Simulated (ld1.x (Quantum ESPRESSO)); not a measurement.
# Mo: an RRKJ potential and its near relatives

Aim: generate and test one potential in full, then change a few of its settings and see what happens to hardness, ghosts and transferability.

Program: ld1.x (Quantum ESPRESSO) 7.5. Reference atom: LDA (PZ), scalar-relativistic, spherical and spin-unpolarised. All values are calculated.

1 further run of the same task is left out (it didn't finish).

### Step 1. The design

The settings as typed:

```json
{
  "element": "molybdenum (Mo, Z = 42)",
  "type": "norm-conserving RRKJ (Kleinman–Bylander form)",
  "frozen core": "[Ar] 3d10",
  "valence charge": "14",
  "reference configuration": "4s2 4p6 4d5 5s1 5p0",
  "partial waves": "4s (bound): rc 1.90 bohr; 4p (bound): rc 1.70 bohr; 4d (bound): rc 1.60 bohr",
  "occupied shells without a wave": "5s",
  "local potential": "all-electron potential smoothed inside 1.25 bohr (lloc = -1)",
  "core correction": "a·sin(br)/r model core inside 0.78 bohr"
}
```

The nodes and maxima of the atom's own shells, from an earlier all-electron run, set the scale for the radii.

All-electron outer shells of the reference configuration (LDA (PZ), scalar-relativistic, ld1.x):

```tsv
shell	level (eV)	outermost node (bohr)	outermost maximum (bohr)
3p	-378.90	0.17	0.38
3d	-221.32	–	0.32
4s	-64.42	0.51	0.99
4p	-38.59	0.52	1.06
5s	-4.33	1.34	2.93
4d	-3.94	0.53	1.38
5p	-1.16	1.54	4.05
```

### Step 2. Generation of the first potential

The input, Mo.in:

```
 &input
   title='Mo', zed=42., rel=1, dft='PZ', iswitch=3,
   config='[Kr] 4d5 5s1 5p0',
   nld=3, rlderiv=2.05, eminld=-7.0, emaxld=5.0, deld=0.02
 /
 &inputp
   pseudotype=2, tm=.false., rho0=0.001, lloc=-1, rcloc=1.25,
   nlcc=.true., rcore=0.78,
   file_pseudopw='Mo.UPF', file_wfcaegen='ae.wfc', file_wfcncgen='nc.wfc', file_beta='beta', file_chi='chi'
 /
3
4S  1  0   2.00   0.00  1.90  1.90  0.0
4P  2  1   6.00   0.00  1.70  1.70  0.0
4D  3  2   5.00   0.00  1.60  1.60  0.0
 &test
   configts(1)='4s2 4p6 4d5 5s1 5p0'
 /
```

Launch:

```bash
$ ld1.x < Mo.in > Mo.out
```

Output in Mo.out (without the banner and most projector matrices):

```text
     Program LD1 v.7.5
     --------------------------- All-electron run ----------------------------

     Mo
     scalar relativistic calculation

     atomic number is 42.00
     dft =PZ   lsd =0 sic =0 latt =0  beta=0.20 tr2=1.0E-14
     Exchange-correlation= PZ
                           (   1   1   0   0   0   0   0)
     mesh =1229 r(mesh) = 100.71859 a.u. xmin = -7.00 dx = 0.01250
     1 Ry =  13.60569312 eV, c = 137.03599908

     n l     nl                  e(Ry)          e(Ha)          e(eV)
     1 0     1S 1( 2.00)     -1454.9210      -727.4605    -19795.2089
     2 0     2S 1( 2.00)      -205.5373      -102.7687     -2796.4780
     2 1     2P 1( 6.00)      -183.8859       -91.9429     -2501.8949
     3 0     3S 1( 2.00)       -34.9437       -17.4719      -475.4333
     3 1     3P 1( 6.00)       -27.8490       -13.9245      -378.9046
     4 0     4S 1( 2.00)        -4.7350        -2.3675       -64.4234
     4 1     4P 1( 6.00)        -2.8362        -1.4181       -38.5886
     3 2     3D 1(10.00)       -16.2667        -8.1333      -221.3197
     4 2     4D 1( 5.00)        -0.2893        -0.1446        -3.9355
     5 0     5S 1( 1.00)        -0.3182        -0.1591        -4.3294
     5 1     5P 1( 0.00)        -0.0856        -0.0428        -1.1646

     final scf error:  1.6E-15 reached in  25 iterations

     Etot =   -8088.835692 Ry,   -4044.417846 Ha, -110054.216145 eV

     Ekin =    8337.855081 Ry,    4168.927541 Ha,  113442.297540 eV
     Encl =  -19502.610958 Ry,   -9751.305479 Ha, -265346.539798 eV
     Eh   =    3314.330119 Ry,    1657.165059 Ha,   45093.758502 eV
     Exc  =    -238.409933 Ry,    -119.204967 Ha,   -3243.732389 eV

     normalization and overlap integrals

     s(1S/1S) =  1.000000  <r> =   0.0352  <r2> =    0.0017  r(max) =   0.0229
     s(2S/2S) =  1.000000  <r> =   0.1539  <r2> =    0.0279  r(max) =   0.1303
     s(2P/2P) =  1.000000  <r> =   0.1340  <r2> =    0.0219  r(max) =   0.1041
     s(3S/3S) =  1.000000  <r> =   0.4297  <r2> =    0.2116  r(max) =   0.3819
     s(3P/3P) =  1.000000  <r> =   0.4312  <r2> =    0.2165  r(max) =   0.3771
     s(4S/4S) =  1.000000  <r> =   1.1060  <r2> =    1.3889  r(max) =   0.9874
     s(4P/4P) =  1.000000  <r> =   1.2369  <r2> =    1.7592  r(max) =   1.0643
     s(3D/3D) =  1.000000  <r> =   0.4156  <r2> =    0.2078  r(max) =   0.3206
     s(4D/4D) =  1.000000  <r> =   2.0033  <r2> =    5.0833  r(max) =   1.3838
     s(5S/5S) =  1.000000  <r> =   3.5465  <r2> =   14.4733  r(max) =   2.9295
     s(5P/5P) =  1.000000  <r> =   5.1486  <r2> =   31.2714  r(max) =   4.0545

     ------------------------ End of All-electron run ------------------------

     --------------------- Generating NC pseudopotential ---------------------

      Generating local potential from pseudized AE potential:
      Matching radius rcloc =   1.2500

      Local pseudo, rcloc= 1.237 Estimated cut-off energy=    16.26 Ry

      Computing core charge for nlcc:

       r > 0.79 : true rho core
       r < 0.79 : rho core = a sin(br)/r    a=  16.83  b=   3.47

      Integrated core pseudo-charge :   5.72

      Wfc   4S  rcut= 1.891  Estimated cut-off energy=       15.55 Ry
      Using 4 Bessel functions for this wfc, rho(0) = 0.001
      This function has    0 nodes for 0 < r <    1.891

      Wfc   4P  rcut= 1.711  Estimated cut-off energy=       62.06 Ry
      This function has    0 nodes for 0 < r <    1.711

      Wfc   4D  rcut= 1.588  Estimated cut-off energy=       91.59 Ry
      This function has    0 nodes for 0 < r <    1.588

     ------------------- End of pseudopotential generation -------------------

     [... the all-electron block is printed once more ...]


     Computing logarithmic derivative in   2.05156
     Computing logarithmic derivative in   2.05156
     Computing the partial wave expansion
     R is outside the sphere for l=    0 j= 0.00
     R is outside the sphere for l=    1 j= 0.00
     R is outside the sphere for l=    2 j= 0.00

     ---------------------- Testing the pseudopotential ----------------------

     Mo
     scalar relativistic calculation

     atomic number is 42.00   valence charge is 14.00
     dft =PZ   lsd =0 sic =0 latt =0  beta=0.20 tr2=1.0E-14
     mesh =1229 r(mesh) = 100.71859 xmin = -7.00 dx = 0.01250

     n l     nl             e AE (Ry)        e PS (Ry)    De AE-PS (Ry)
     1 0     4S   1( 2.00)       -4.73503       -4.73503       -0.00000
     2 1     4P   1( 6.00)       -2.83621       -2.83621        0.00000
     3 2     4D   1( 5.00)       -0.28925       -0.28925       -0.00000
     2 0     5S   1( 1.00)       -0.31821       -0.32107        0.00286
     3 1     5P   1( 0.00)       -0.08560       -0.08760        0.00200

     eps = 8.6E-17  iter = 12

     Etot =   -8088.835692 Ry,   -4044.417846 Ha, -110054.216145 eV
     Etotps =  -146.148163 Ry,     -73.074082 Ha,   -1988.447059 eV

     Ekin =      45.132190 Ry,      22.566095 Ha,     614.054728 eV
     Encl =    -296.185140 Ry,    -148.092570 Ha,   -4029.804125 eV
     Ehrt =     112.188129 Ry,      56.094064 Ha,    1526.397255 eV
     Ecxc =     -27.098892 Ry,     -13.549446 Ha,    -368.699208 eV
     (Ecc =      -9.509121 Ry,      -4.754561 Ha,    -129.378183 eV)
     Epseu=      19.815550 Ry,       9.907775 Ha,     269.604291 eV

     ---------------------- End of pseudopotential test ----------------------
```

Wall time 5.4 s (1 thread, shared host). This counts the later configuration tests of the new file too.

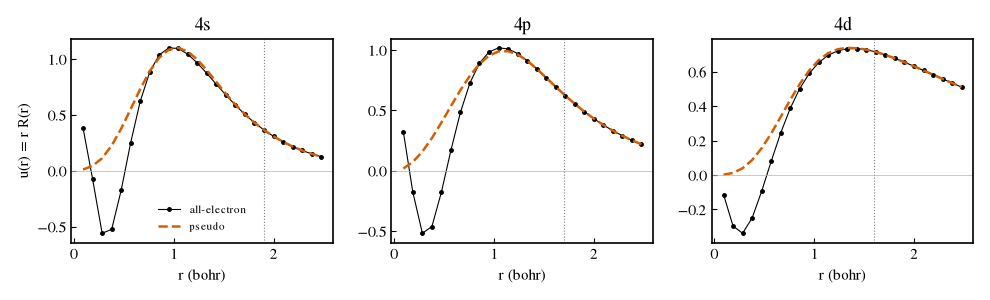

All-electron and pseudo partial waves (4s, 4p, 4d), with the matching radii dotted. The curves join 26 sampled radii, too few to resolve the innermost nodes.

(Continued in part 2 of 3.)
